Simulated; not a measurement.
System: the Am²⁺ ion, configuration [Xe] 4f14 5d10 5f7 6s1 6p6 7s1 (high spin). Level of theory: scalar-relativistic Kohn-Sham, PBEsol, spin-polarised, spherical densities, finite nucleus. Computed with the in-house radial solver.

```
Z 95
configuration [Xe] 4f14 5d10 5f7 6s1 6p6 7s1
relativity scalar-relativistic
functional pbe_sol,pbe_sol
spin polarised
nucleus finite rms 5.9048 fm
c 137.035999084
```

Wanted: the number of electrons inside radius r (solid) and the radial density 4πr²ρ (dashed).

The count levels off at 93 electrons. Half of them lie within 0.329 bohr, 90 % within 1.32 bohr and 99 % within 2.91 bohr. The radial density has minima at 0.0164, 0.0715 and 0.199 bohr, where the count stands at 1.8, 10.8 and 30.2; these part the shells that the density resolves.

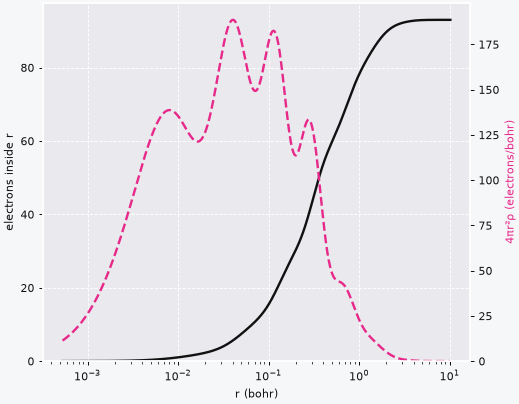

Timing: the run behind this took 0.44 s of wall time on one thread (processor not recorded).
